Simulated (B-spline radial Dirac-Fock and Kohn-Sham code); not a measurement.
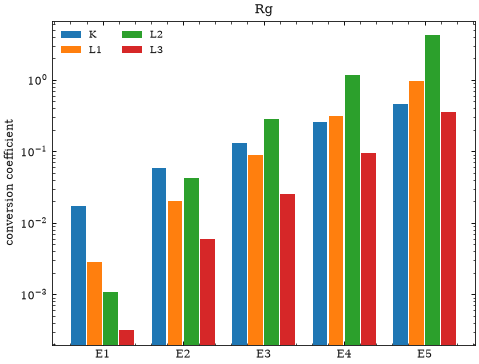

Internal conversion coefficients by shell for electric multipoles at a transition energy of 516 keV (K and L shells). Species: roentgenium (Z = 111). Computed with a B-spline radial code: a Dirac–Hartree–Slater potential of the neutral atom, no hole, surface-current nucleus.

Which of the shells shown converts most for E1?

K, with α = 0.0174 out of 0.0216 for those shown.

What are the L1 : L2 : L3 ratios for E1?

8.82 : 3.40 : 1.

How does the sum of the shells shown change with multipole order?

From 0.0216 for E1 to 5.91 for E5.
